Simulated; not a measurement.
## antimonene 4 layers, AA': gap against applied field, fitted and tested on a withheld row

System: antimonene 4 layers, AA', 8 Sb in the cell. Cell as run: a = 4.066, b = 4.066, c = 36.673 Å, angles 90.0, 90.0, 120.0°, 8 atoms. From the study “4-layer antimonene (AA') in a perpendicular field”.

Method: plane-wave DFT, PBE-D3(BJ), built-in PAW (set soft_1); response to a field along the normal, atoms held; PAW set soft_1. The program's warnings: xc potential rough in thin density. Semilocal functionals give gaps that are too small, and excitons are not included. Spin-orbit coupling is left out, which matters for the bands of elements this heavy.

The smaller of the gaps on the path and on the k-mesh, counted as 0 under 0.03 eV.

Results; the value marked ? is withheld:

```tsv
applied field (V/Å)	gap (eV)
-0.1	0.4746
0	0.5064
0.1	0.4746
0.2	?
0.3	0.2003
```

Q: Choose a law, fit it, and give the withheld gap (applied field = 0.2 V/Å).

**Law.** A field shifts band edges to first order where they sit on different layers and to second order through mixing, so the gap is fitted as a parabola in the field. In symbols, E_g = c0 + c1 F + c2 F², with gap in eV.

**Fit.** Least squares on 4 rows gives c0 = 0.507847, c1 = -0.0027136 and c2 = -3.40614.

```tsv
applied field (V/Å)	computed	fit	computed − fit
-0.1	0.4746	0.47406	0.00054
0	0.5064	0.50785	-0.00145
0.1	0.4746	0.47351	0.00109
0.3	0.2003	0.20048	-0.00018
```

The linear term is -0.00271 eV per V/Å and the quadratic one -3.41 eV per (V/Å)².

**Prediction.** At applied field = 0.2 V/Å the law predicts 0.37106 eV. The computed value is 0.3824 eV, 0.01134 above the prediction (3.1 % of it). The row lies between fitted rows, so this is an interpolation.

So the prediction fails: the law follows the fitted rows but not this one.

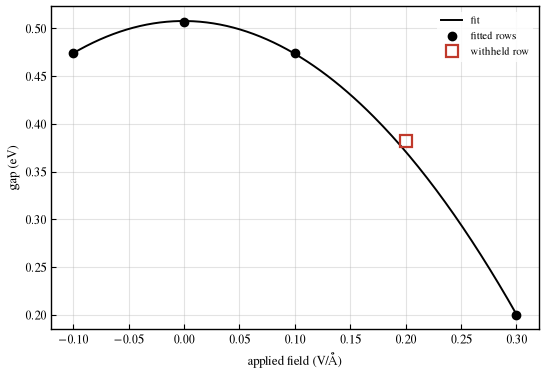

The rows, the fitted law and the withheld row.

Measured cost of this study's runs, whether or not they are used above (PBE-D3(BJ), Sb, 8 atoms, k-mesh 12×12×1, cutoff 420 eV), all on 4 threads of Intel Xeon Platinum 8375C at 2.90GHz (Ice Lake), shared host:

| run | runs | wall time |
| --- | --- | --- |
| SCF, bands and DOS | 1 | 29 s |
| SCF and bands | 4 | 30 to 35 s each |

[Logs are printed without paths, hosts, clocks, repeated set-up lines and the standing remarks that a program may print on its own settings, such as how far it seeks lower states.]

[Hosts, paths, dates, database ids (printed as entryN), source tags and the programs' standing remarks are cut or masked in the printed files.]

[Maps of the electrostatic potential energy from the program leave out the sawtooth potential of an applied field or a dipole correction, so their vacuum need not be flat; planar profiles and work functions include it.]
